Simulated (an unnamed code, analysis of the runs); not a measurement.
# A homologous series of junctions, from (C≡C)1 chain with isocyanide ends, between Au (111) faces with adatoms, part 3 of 6

How fast does the conductance fall as the molecule grows?

unnamed code; DFT PBE, plane waves, PAW; relaxation of a junction, electrodes held but for their tips (the session's first sound run).

So far, conductance of the junction (G₀): step 3 (the open system, 80 atoms, molecule oligoyne 1, isocyanide …) 0.0978.

## 5. Relaxing the junction, 82 atoms, molecule oligoyne 2, isocyanide ends, units 2

This step: DFT PBE, plane waves, PAW; relaxation of a junction, electrodes held but for their tips (unnamed code).

System of this step: (C≡C)2 chain with isocyanide ends, between Au (111) faces with adatoms. The cell holds 82 atoms: 74 Au, 6 C and 2 N. Its edges and angles: a = 8.825 Å, b = 8.825 Å, c = 34.555 Å, α = 90.0°, β = 90.0°, γ = 60.0°. Electrodes: Au (111) 3x3 face with an adatom; the apex atoms were set 13.275 Å apart; the free molecule is [C-]#[N+]C#CC#C[N+]#[C-]. Regions: lower lead, 37 atoms (37 Au); bridge, 8 atoms (6 C and 2 N); upper lead, 37 atoms (37 Au). The structure is stacked along c, and the current runs across the ab planes.

The bridge and the electrodes' tips relax, while 72 atoms stay at the lead's spacing, so that the ends still repeat as a lead.

File input.yaml:

```yaml
crystal:
  lattice:
    - [8.8246926292, 0.0, 0.0]
    - [4.4123463146, 7.6424079975, 0.0]
    - [0.0, 0.0, 34.5550844591]
  atoms:
    - { symbol: Au, position: [0.722222222, 0.722222222, 0.0] }
    - { symbol: Au, position: [0.722222222, 0.055555556, 0.0] }
    - { symbol: Au, position: [0.722222222, 0.388888889, 0.0] }
    - { symbol: Au, position: [0.055555556, 0.722222222, 0.0] }
    - { symbol: Au, position: [0.055555556, 0.055555556, 0.0] }
    - { symbol: Au, position: [0.055555556, 0.388888889, 0.0] }
    - { symbol: Au, position: [0.388888889, 0.722222222, 0.0] }
    - { symbol: Au, position: [0.388888889, 0.055555556, 0.0] }
    - { symbol: Au, position: [0.388888889, 0.388888889, 0.0] }
    - { symbol: Au, position: [0.833333333, 0.833333333, 0.069505752] }
    - { symbol: Au, position: [0.833333333, 0.166666667, 0.069505752] }
    - { symbol: Au, position: [0.833333333, 0.5, 0.069505752] }
    - { symbol: Au, position: [0.166666667, 0.833333333, 0.069505752] }
    - { symbol: Au, position: [0.166666667, 0.166666667, 0.069505752] }
    - { symbol: Au, position: [0.166666667, 0.5, 0.069505752] }
    - { symbol: Au, position: [0.5, 0.833333333, 0.069505752] }
    - { symbol: Au, position: [0.5, 0.166666667, 0.069505752] }
    - { symbol: Au, position: [0.5, 0.5, 0.069505752] }
    - { symbol: Au, position: [0.944444444, 0.944444444, 0.139011503] }
    - { symbol: Au, position: [0.944444444, 0.277777778, 0.139011503] }
    - { symbol: Au, position: [0.944444444, 0.611111111, 0.139011503] }
    - { symbol: Au, position: [0.277777778, 0.944444444, 0.139011503] }
    - { symbol: Au, position: [0.277777778, 0.277777778, 0.139011503] }
    - { symbol: Au, position: [0.277777778, 0.611111111, 0.139011503] }
    - { symbol: Au, position: [0.611111111, 0.944444444, 0.139011503] }
    - { symbol: Au, position: [0.611111111, 0.277777778, 0.139011503] }
    - { symbol: Au, position: [0.611111111, 0.611111111, 0.139011503] }
    - { symbol: Au, position: [0.055555556, 0.055555556, 0.208517255] }
    - { symbol: Au, position: [0.055555556, 0.388888889, 0.208517255] }
    - { symbol: Au, position: [0.055555556, 0.722222222, 0.208517255] }
    - { symbol: Au, position: [0.388888889, 0.055555556, 0.208517255] }
    - { symbol: Au, position: [0.388888889, 0.388888889, 0.208517255] }
    - { symbol: Au, position: [0.388888889, 0.722222222, 0.208517255] }
    - { symbol: Au, position: [0.722222222, 0.055555556, 0.208517255] }
    - { symbol: Au, position: [0.722222222, 0.388888889, 0.208517255] }
    - { symbol: Au, position: [0.722222222, 0.722222222, 0.208517255] }
    - { symbol: Au, position: [0.5, 0.5, 0.273157604] }
    - { symbol: C, position: [0.500000613, 0.499999987, 0.33205487] }
    - { symbol: "N", position: [0.500000966, 0.499999979, 0.36591644] }
    - { symbol: C, position: [0.500001366, 0.499999923, 0.408226542] }
    - { symbol: C, position: [0.500001484, 0.499999937, 0.442961804] }
    - { symbol: C, position: [0.500001364, 0.500000057, 0.487532452] }
    - { symbol: C, position: [0.500001162, 0.500000049, 0.522267716] }
    - { symbol: "N", position: [0.500000864, 0.499999974, 0.564577812] }
    - { symbol: C, position: [0.500000548, 0.499999984, 0.598439378] }
    - { symbol: Au, position: [0.5, 0.5, 0.657336644] }
    - { symbol: Au, position: [0.277777778, 0.277777778, 0.721976993] }
    - { symbol: Au, position: [0.277777778, 0.611111111, 0.721976993] }
    - { symbol: Au, position: [0.277777778, 0.944444444, 0.721976993] }
    - { symbol: Au, position: [0.611111111, 0.277777778, 0.721976993] }
    - { symbol: Au, position: [0.611111111, 0.611111111, 0.721976993] }
    - { symbol: Au, position: [0.611111111, 0.944444444, 0.721976993] }
    - { symbol: Au, position: [0.944444444, 0.277777778, 0.721976993] }
    - { symbol: Au, position: [0.944444444, 0.611111111, 0.721976993] }
    - { symbol: Au, position: [0.944444444, 0.944444444, 0.721976993] }
    - { symbol: Au, position: [0.388888889, 0.388888889, 0.791482745] }
    - { symbol: Au, position: [0.388888889, 0.722222222, 0.791482745] }
    - { symbol: Au, position: [0.388888889, 0.055555556, 0.791482745] }
    - { symbol: Au, position: [0.722222222, 0.388888889, 0.791482745] }
    - { symbol: Au, position: [0.722222222, 0.722222222, 0.791482745] }
    - { symbol: Au, position: [0.722222222, 0.055555556, 0.791482745] }
    - { symbol: Au, position: [0.055555556, 0.388888889, 0.791482745] }
    - { symbol: Au, position: [0.055555556, 0.722222222, 0.791482745] }
    - { symbol: Au, position: [0.055555556, 0.055555556, 0.791482745] }
    - { symbol: Au, position: [0.5, 0.5, 0.860988497] }
    - { symbol: Au, position: [0.5, 0.833333333, 0.860988497] }
    - { symbol: Au, position: [0.5, 0.166666667, 0.860988497] }
    - { symbol: Au, position: [0.833333333, 0.5, 0.860988497] }
    - { symbol: Au, position: [0.833333333, 0.833333333, 0.860988497] }
    - { symbol: Au, position: [0.833333333, 0.166666667, 0.860988497] }
    - { symbol: Au, position: [0.166666667, 0.5, 0.860988497] }
    - { symbol: Au, position: [0.166666667, 0.833333333, 0.860988497] }
    - { symbol: Au, position: [0.166666667, 0.166666667, 0.860988497] }
    - { symbol: Au, position: [0.611111111, 0.611111111, 0.930494248] }
    - { symbol: Au, position: [0.611111111, 0.944444444, 0.930494248] }
    - { symbol: Au, position: [0.611111111, 0.277777778, 0.930494248] }
    - { symbol: Au, position: [0.944444444, 0.611111111, 0.930494248] }
    - { symbol: Au, position: [0.944444444, 0.944444444, 0.930494248] }
    - { symbol: Au, position: [0.944444444, 0.277777778, 0.930494248] }
    - { symbol: Au, position: [0.277777778, 0.611111111, 0.930494248] }
    - { symbol: Au, position: [0.277777778, 0.944444444, 0.930494248] }
    - { symbol: Au, position: [0.277777778, 0.277777778, 0.930494248] }
kpoints:
  mp_grid: { grid: [2, 2, 1] }
scf:
  occupations: { method: fermi_dirac, width: 0.1 }
hamiltonian:
  xc: pbe
relax:
  constraints:
    - { sites: [0, 1, 2, 3, 4, 5, 6, 7, 8, 9, 10, 11, 12, 13, 14, 15, 16, 17, 18, 19, 20, 21, 22, 23, 24, 25, 26, 27, 28, 29, 30, 31, 32, 33, 34, 35, 46, 47, 48, 49, 50, 51, 52, 53, 54, 55, 56, 57, 58, 59, 60, 61, 62, 63, 64, 65, 66, 67, 68, 69, 70, 71, 72, 73, 74, 75, 76, 77, 78, 79, 80, 81] }
  f_tol: 0.05
  max_steps: 35
```

Launch:

```sh
> dft run input.yaml --threads 16 --pin off --max-ram 61440MiB --backend cuda --events-out ev --progress --plain --runs-dir out --max-vram 78GiB
```

Numbers of over 12 decimals in the logs are rounded to 6 here.

Log:

```text
[...]
SCF 1 converged in 10 iterations: F = -975305.843798 eV  dr2 = 1.96e-6
[...]
SCF 2 converged in 7 iterations: F = -975307.248132 eV  dr2 = 1.06e-5
[...]
SCF 3 converged in 7 iterations: F = -975307.550410 eV  dr2 = 7.37e-5
[...]
SCF 4 converged in 5 iterations: F = -975307.574741 eV  dr2 = 6.31e-6
[...]
SCF 5 converged in 5 iterations: F = -975307.575846 eV  dr2 = 8.20e-7
[...]
- { symbol: C, position: [0.500000, 0.5, 0.409500] }
    - { symbol: C, position: [0.5, 0.5, 0.445689] }
    - { symbol: C, position: [0.5, 0.5, 0.484805] }
    - { symbol: C, position: [0.5, 0.5, 0.520994] }
    - { symbol: N, position: [0.5, 0.500000, 0.558555] }
    - { symbol: C, position: [0.5, 0.5, 0.593517] }
[...]
- { symbol: Au, position: [0.944444, 0.277777778, 0.930494] }
    - { symbol: Au, position: [0.277777778, 0.611111, 0.930494] }
    - { symbol: Au, position: [0.277778, 0.944444, 0.930494] }
    - { symbol: Au, position: [0.277778, 0.277777778, 0.930494] }
[key lines of the parts left out:]
SCF converged after 5 iterations
```

It took 7.9 s on 1 × NVIDIA GB200 with 16 threads of Arm Neoverse V2, shared host; peak memory 1.7 GiB.

The steps of the relaxation:

| step | energy less that of the first step (eV) | largest force component (eV/Å) |
| --- | --- | --- |
| 1 | 0.0000 | 7.3158 |
| 2 | -1.4043 | 4.0369 |
| 3 | -1.7066 | 1.4429 |
| 4 | -1.7309 | 0.2742 |
| 5 | -1.7320 | 0.0882 |
| 6 | -1.7321 | 0.0030 |

The atoms that moved most (Å):

| atom | dx | dy | dz | length |
| --- | --- | --- | --- | --- |
| N44 | 0.000 | 0.000 | -0.208 | 0.208 |
| N39 | 0.000 | 0.000 | 0.208 | 0.208 |
| Au37 | 0.000 | 0.000 | 0.186 | 0.186 |
| Au46 | 0.000 | 0.000 | -0.186 | 0.186 |
| C38 | 0.000 | 0.000 | 0.170 | 0.170 |
| C45 | 0.000 | 0.000 | -0.170 | 0.170 |
| C42 | 0.000 | 0.000 | -0.094 | 0.094 |
| C41 | 0.000 | 0.000 | 0.094 | 0.094 |

The largest force component on a free atom ends at 0.003 eV/Å, under the limit of 0.05. The apex atoms end 12.90 Å apart, and their nearest bridge atoms lie at 2.02 Å (Au–C) and 2.02 Å (Au–C).

## 6. The open system, 82 atoms, molecule oligoyne 2, isocyanide ends, units 2

This step: DFT PBE, plane waves, PAW; transmission of a junction between electrodes (unnamed code).

The transmission is computed for this geometry in the same way.

File input.yaml:

```yaml
crystal:
  lattice:
    - [8.8246926292, 0.0, 0.0]
    - [4.4123463146, 7.6424079975, 0.0]
    - [0.0, 0.0, 34.5550844591]
  atoms:
    - { symbol: Au, position: [0.722222222, 0.722222222, 4.0e-10] }
    - { symbol: Au, position: [0.722222222, 0.055555556, 4.0e-10] }
    - { symbol: Au, position: [0.722222222, 0.388888889, 4.0e-10] }
    - { symbol: Au, position: [0.055555556, 0.722222222, 4.0e-10] }
    - { symbol: Au, position: [0.0555555557, 0.0555555557, 4.0e-10] }
    - { symbol: Au, position: [0.0555555557, 0.3888888887, 4.0e-10] }
    - { symbol: Au, position: [0.388888889, 0.722222222, 4.0e-10] }
    - { symbol: Au, position: [0.3888888887, 0.0555555557, 4.0e-10] }
    - { symbol: Au, position: [0.388888889, 0.388888889, 4.0e-10] }
    - { symbol: Au, position: [0.8333333333, 0.8333333333, 0.0695057519] }
    - { symbol: Au, position: [0.833333333, 0.166666667, 0.0695057519] }
    - { symbol: Au, position: [0.833333333, 0.5, 0.0695057519] }
    - { symbol: Au, position: [0.166666667, 0.833333333, 0.0695057519] }
    - { symbol: Au, position: [0.1666666667, 0.1666666667, 0.0695057519] }
    - { symbol: Au, position: [0.166666667, 0.5, 0.0695057519] }
    - { symbol: Au, position: [0.5, 0.833333333, 0.0695057519] }
    - { symbol: Au, position: [0.5, 0.166666667, 0.0695057519] }
    - { symbol: Au, position: [0.5, 0.5, 0.0695057519] }
    - { symbol: Au, position: [0.9444444443, 0.9444444443, 0.1390115034] }
    - { symbol: Au, position: [0.944444444, 0.277777778, 0.1390115034] }
    - { symbol: Au, position: [0.9444444443, 0.6111111113, 0.1390115034] }
    - { symbol: Au, position: [0.277777778, 0.944444444, 0.1390115034] }
    - { symbol: Au, position: [0.277777778, 0.277777778, 0.1390115034] }
    - { symbol: Au, position: [0.277777778, 0.611111111, 0.1390115034] }
    - { symbol: Au, position: [0.6111111113, 0.9444444443, 0.1390115034] }
    - { symbol: Au, position: [0.611111111, 0.277777778, 0.1390115034] }
    - { symbol: Au, position: [0.611111111, 0.611111111, 0.1390115034] }
    - { symbol: Au, position: [0.0555555557, 0.0555555557, 0.2085172554] }
    - { symbol: Au, position: [0.0555555557, 0.3888888887, 0.2085172554] }
    - { symbol: Au, position: [0.055555556, 0.722222222, 0.2085172554] }
    - { symbol: Au, position: [0.3888888887, 0.0555555557, 0.2085172554] }
    - { symbol: Au, position: [0.388888889, 0.388888889, 0.2085172554] }
    - { symbol: Au, position: [0.388888889, 0.722222222, 0.2085172554] }
    - { symbol: Au, position: [0.722222222, 0.055555556, 0.2085172554] }
    - { symbol: Au, position: [0.722222222, 0.388888889, 0.2085172554] }
    - { symbol: Au, position: [0.722222222, 0.722222222, 0.2085172554] }
    - { symbol: Au, position: [0.5, 0.5, 0.2785515015] }
    - { symbol: C, position: [0.5, 0.5, 0.3369770391] }
    - { symbol: "N", position: [0.5, 0.5, 0.3719390436] }
    - { symbol: C, position: [0.5, 0.5, 0.4095003469] }
    - { symbol: C, position: [0.5, 0.5, 0.4456888169] }
    - { symbol: C, position: [0.5, 0.5, 0.4848054318] }
    - { symbol: C, position: [0.5, 0.5, 0.5209939019] }
    - { symbol: "N", position: [0.5, 0.5, 0.5585552052] }
    - { symbol: C, position: [0.5, 0.5, 0.5935172097] }
    - { symbol: Au, position: [0.5, 0.5, 0.6519427472] }
    - { symbol: Au, position: [0.277777778, 0.277777778, 0.7219769934] }
    - { symbol: Au, position: [0.277777778, 0.611111111, 0.7219769934] }
    - { symbol: Au, position: [0.277777778, 0.944444444, 0.7219769934] }
    - { symbol: Au, position: [0.611111111, 0.277777778, 0.7219769934] }
    - { symbol: Au, position: [0.611111111, 0.611111111, 0.7219769934] }
    - { symbol: Au, position: [0.6111111113, 0.9444444443, 0.7219769934] }
    - { symbol: Au, position: [0.944444444, 0.277777778, 0.7219769934] }
    - { symbol: Au, position: [0.9444444443, 0.6111111113, 0.7219769934] }
    - { symbol: Au, position: [0.9444444443, 0.9444444443, 0.7219769934] }
    - { symbol: Au, position: [0.388888889, 0.388888889, 0.7914827454] }
    - { symbol: Au, position: [0.388888889, 0.722222222, 0.7914827454] }
    - { symbol: Au, position: [0.3888888887, 0.0555555557, 0.7914827454] }
    - { symbol: Au, position: [0.722222222, 0.388888889, 0.7914827454] }
    - { symbol: Au, position: [0.722222222, 0.722222222, 0.7914827454] }
    - { symbol: Au, position: [0.722222222, 0.055555556, 0.7914827454] }
    - { symbol: Au, position: [0.0555555557, 0.3888888887, 0.7914827454] }
    - { symbol: Au, position: [0.055555556, 0.722222222, 0.7914827454] }
    - { symbol: Au, position: [0.0555555557, 0.0555555557, 0.7914827454] }
    - { symbol: Au, position: [0.5, 0.5, 0.8609884969] }
    - { symbol: Au, position: [0.5, 0.833333333, 0.8609884969] }
    - { symbol: Au, position: [0.5, 0.166666667, 0.8609884969] }
    - { symbol: Au, position: [0.833333333, 0.5, 0.8609884969] }
    - { symbol: Au, position: [0.8333333333, 0.8333333333, 0.8609884969] }
    - { symbol: Au, position: [0.833333333, 0.166666667, 0.8609884969] }
    - { symbol: Au, position: [0.166666667, 0.5, 0.8609884969] }
    - { symbol: Au, position: [0.166666667, 0.833333333, 0.8609884969] }
    - { symbol: Au, position: [0.1666666667, 0.1666666667, 0.8609884969] }
    - { symbol: Au, position: [0.611111111, 0.611111111, 0.9304942484] }
    - { symbol: Au, position: [0.6111111113, 0.9444444443, 0.9304942484] }
    - { symbol: Au, position: [0.611111111, 0.277777778, 0.9304942484] }
    - { symbol: Au, position: [0.9444444443, 0.6111111113, 0.9304942484] }
    - { symbol: Au, position: [0.9444444443, 0.9444444443, 0.9304942484] }
    - { symbol: Au, position: [0.944444444, 0.277777778, 0.9304942484] }
    - { symbol: Au, position: [0.277777778, 0.611111111, 0.9304942484] }
    - { symbol: Au, position: [0.277777778, 0.944444444, 0.9304942484] }
    - { symbol: Au, position: [0.277777778, 0.277777778, 0.9304942484] }
kpoints:
  mp_grid: { grid: [4, 4, 1] }
scf:
  occupations: { method: fermi_dirac, width: 0.1 }
hamiltonian:
  xc: pbe
output:
  transmission: { leads: [[73, 0]], e_range: [-0.7, 0.7], de: 0.035, kmesh: [4, 4] }
  dos: { projected: true, e_range: [-5, 4] }
  write_potential: true
  write_density: true
  volumetric_format: npy
```

Log:

```text
[...]
Crystal: 82 atoms, lattice volume = 2330.461 Å³
Basis set: ecut = 420 eV, 45589 PW (Γ)
Bands: 864, of which v1, the nominal top of the filled ones, is band 720 counted from 1 (719 counted from 0)
Symmetry: 12 space group operations
[...]
k-points: 4 of 16
[...]
basis      : 595 plane waves across, 53 finite elements along
  points     : 4, standing for a mesh of 4 x 4
  on the GPU : 3 of these points; the CPU solved the others: they were too small for the GPU, or it had no memory for them, could not solve them or had refused or failed an earlier call
[...]
filled         : 1.0 meV over the level at which it is neutral
    channels       : 7.687500e0 a spin
[...]
junction   : crystal 0 to crystal 0, -0.50 to 31.65 Å
    transmission   : 6.508443e-2 a spin
[...]
resistance     : 1.2199e-1 Ω µm² beyond half of each lead's own
[key lines of the parts left out:]
SCF converged after 11 iterations
```

Wall time 7.1 min (1 × NVIDIA GB200 with 16 threads); peak memory 14 GiB; 57 min of CPU time.

The conductance is 0.0707 G₀. The conductance is 0.72 times that of the last run that gave one. The lead's Hamiltonian steps by 20.8 meV, which the program lets pass, though it counts in the error estimate. The largest term of the program's error estimate is 32 %, from the steps of its leads' Hamiltonians or their offsets.

## 7. Landauer integrals, 82 atoms

This step: Landauer integrals over the computed T(E), interpolated linearly between its energies (analysis of the runs above).

T(E) held rigid; rough near sharp steps of T(E). Table of conductance at 300 K by shift of the leads' level:

| shift of the leads' level (eV) | conductance at 300 K (G₀) |
| --- | --- |
| -0.350 | 0.0113 |
| -0.300 | 0.0138 |
| -0.250 | 0.0171 |
| -0.200 | 0.0216 |
| -0.150 | 0.0278 |
| -0.100 | 0.0367 |
| -0.050 | 0.0501 |
| 0.000 | 0.0713 |
| 0.050 | 0.107 |
| 0.100 | 0.171 |
| 0.150 | 0.296 |
| 0.200 | 0.535 |
| 0.250 | 0.922 |
| 0.300 | 1.36 |
| 0.350 | 1.56 |

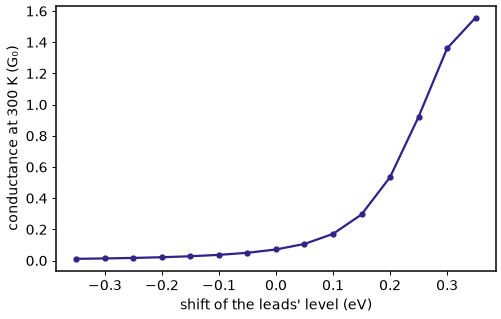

Conductance at 300 K, plotted against shift of the leads' level.

The thermopower is -58.8 μV/K. The Lorenz ratio is 1.18, where the Wiedemann-Franz law gives 1. These values rest on a semilocal level alignment and on the mesh across the current. Moving the level by up to 0.1 eV either way gives -81 to -45 μV/K.

[end of part 3 of 6]

[Logs are printed without paths, hosts, clocks, repeated set-up lines and the standing remarks that a program may print on its own settings, such as how far it seeks lower states.]

[Hosts, paths, dates, database ids (printed as entryN), source tags and the programs' standing remarks are cut or masked in the printed files.]
